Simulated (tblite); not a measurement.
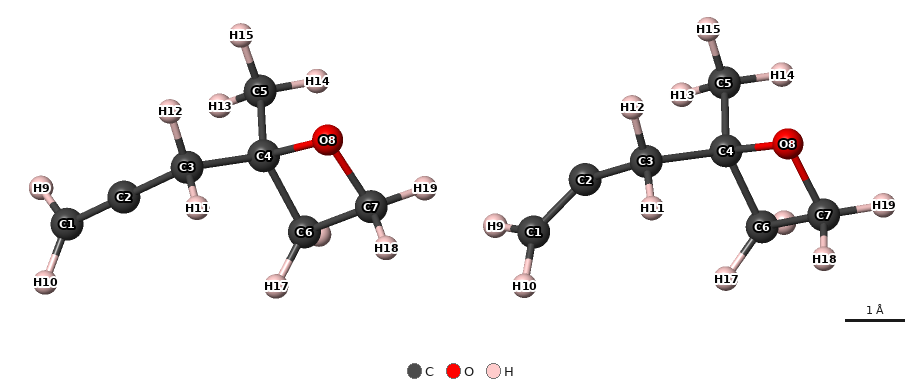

Two geometries of C7H11O (multiplicity 2), drawn at one scale. One is the start of a relaxation, the other its converged end. The picture is a ball-and-stick view, seen at a tilt.

These are results of GFN2-xTB geometry optimisation, gas phase (tblite 0.8.0), not measurements. 

**Which one is relaxed?**

The right one is the relaxed one. The atom that moves furthest after the best rigid fit is an H atom (0.67 Å). Largest moves by element: H 0.67 Å, C 0.41 Å, O 0.07 Å. Among the contacts that change: C–C 1.316 → 1.294 Å, C–H 1.108 → 1.087 Å, C–H 1.075 → 1.094 Å, C–O 1.445 → 1.427 Å. Among the angles between lasting bonds that change: C–C–C 179.6° → 142.5°, H–C–H 119.1° → 113.8°, C–C–H 120.3° → 124.0°. After 86 geometry steps the energy has fallen by 5.79 kcal/mol. Cost: 0.45 s on 1 thread of Arm Neoverse V2 (shared host).
